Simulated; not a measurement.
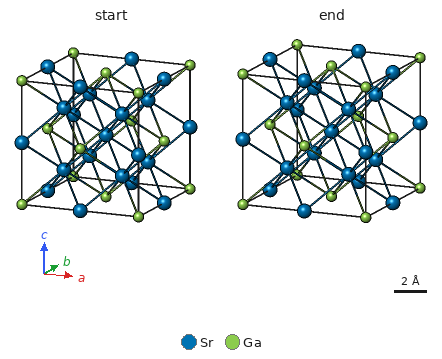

The structure of a crystal of Sr₃Ga (built on the BiF3 (D0_3)_225 type) before (left) and after (right) a relaxation, at one scale.

A ball-and-stick model of the conventional cell (4 times the calculation's cell), seen slightly off an axis. Lengths and directions refer to the drawn axes.

Case: BiF3 (D0_3) type (Fm-3m, No. 225).

All numbers below come from DFT PBE, scalar-relativistic, plane waves, PAW. Settings: plane-wave cutoff 420 eV; k-point mesh 10 × 10 × 10; occupations gaussian; smearing width 0.1 eV; no spin polarisation; cell and atoms relaxed; force threshold 0.01 eV/Å; at most 80 steps.

Describe what moved and what it gained.

Answer. No atom moves by more than 0.005 Å relative to the cell. The drawn cell changes as follows: a = b = c 8.078 → 8.511 Å (+5.4 %); the volume changes by +17.0 %. Among the contacts that change: Ga–Sr 3.498 → 3.685 Å, Sr–Sr 3.498 → 3.685 Å. The space group stays Fm-3m (No. 225). After 3 accepted moves (4 points after the start) the energy has fallen by 0.206 eV per cell of the calculation. All forces vanish by symmetry, so only the cell relaxes. The pressure goes from 3.32 to 0.02 GPa. The SCF was repeated once at an unchanged geometry on a basis and grid sized afresh for the cell, which shifted the energy by 1.2 meV per cell of the calculation at most.

Run time: the PBE cell relaxation behind this (4 atoms in its input) needed 57 s of wall time on one thread of Arm Neoverse V1, with a peak memory of 0.49 GiB. Command: `dft run input.yaml --threads 1 --pin off --max-ram 2560MiB --backend cpu --events-out ev --progress --plain --runs-dir out`. The host was shared, so the time is rough. The program was a development build.
